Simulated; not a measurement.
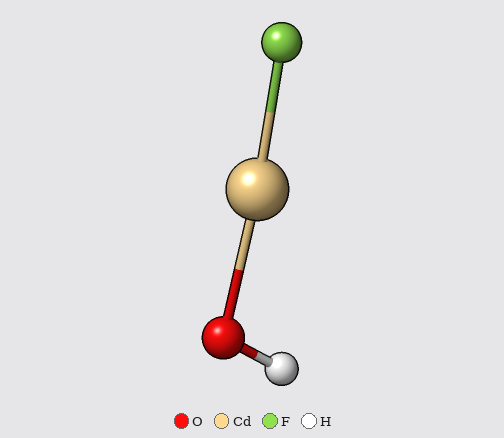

Starting geometry of the run.

The calculation was set up as follows.

```yaml
crystal:
  periodic: [false, false, false]
  atoms:
    - {symbol: O, position_ang: [-0.855705, 0.706582, -0.796878]}
    - {symbol: Cd, position_ang: [0.572245, -0.196084, 0.181218]}
    - {symbol: F, position_ang: [2.065513, -1.026487, 1.074512]}
    - {symbol: H, position_ang: [-1.726554, 0.455689, -0.479151]}
basis:
  gaussian: {orbitals: def2-SVP}
hamiltonian: {xc: {name: revPBE}, dispersion: d4}
md: {timestep: 0.5 fs, n_steps: 30, ensemble: nvt_nose_hoover, temperature: 500, initial_velocities: maxwell_boltzmann, seed: 864}
```

Command:

```sh
dft run in.yaml --threads 2 --pin off --events-out ev --progress --plain --max-ram 32768MiB --backend cpu
```

Result (its end):

```
mean field -9340.44661025 eV, -343.2550817447 hartree, gradient 1.6e-5 eV, S^2 0.000000; 1 other end points of the search recorded, 0 dependent functions left out
the calculation of the forces begins
reference -9340.44666004 eV, -343.2550835743 hartree; 19, 19 occupied and 45, 45 virtual orbitals, 657 factors
md step    30: t =    15.00 fs  T =   374.2 K  F+E_penalty+E_count = -9340.58457355 eV  E_kin = 0.096738 eV  conserved = -9340.48813230 eV  (27 SCF iters, 3 dispersion substeps)
Total energy: -9340.58462333 eV, -343.2601536318 hartree
Atom 0 at    -0.860861     0.743366    -0.893948 Å, force    -0.587751    -0.582751     0.660711 eV/Å
Atom 1 at     0.565864    -0.201363     0.206498 Å, force    -0.980705     0.548514    -0.750274 eV/Å
Atom 2 at     2.110721    -1.026007     1.014373 Å, force     0.368788    -0.212292     0.282692 eV/Å
Atom 3 at    -1.785175     0.451523    -0.624232 Å, force     1.199669     0.246530    -0.193129 eV/Å
Dipole moment:    -0.423013    -0.027429     0.071330 e Å
```

The calculation finished and met its thresholds.

Run time: the run behind this (4 atoms in its input) took 19 s on 2 threads (processor not recorded). The program was a development build.
